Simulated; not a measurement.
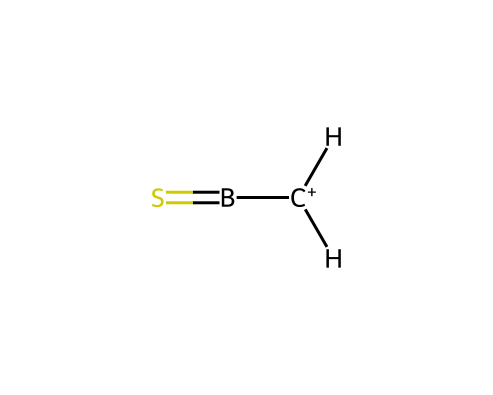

Simulated data, not a measurement (program: the program).

The species has charge +1 and is a spin singlet.

Question: Transcribe the drawing into SMILES.

Answer: [CH2+]B=S

Question: What is the molecular formula?

Answer: CH2BS, charge +1.

Run time: the PBE0-D4/def2-TZVP relaxation behind this (5 atoms in its input) took 14 s of wall time on 2 threads of Intel Xeon. The host was shared with other jobs. The program was a development build.
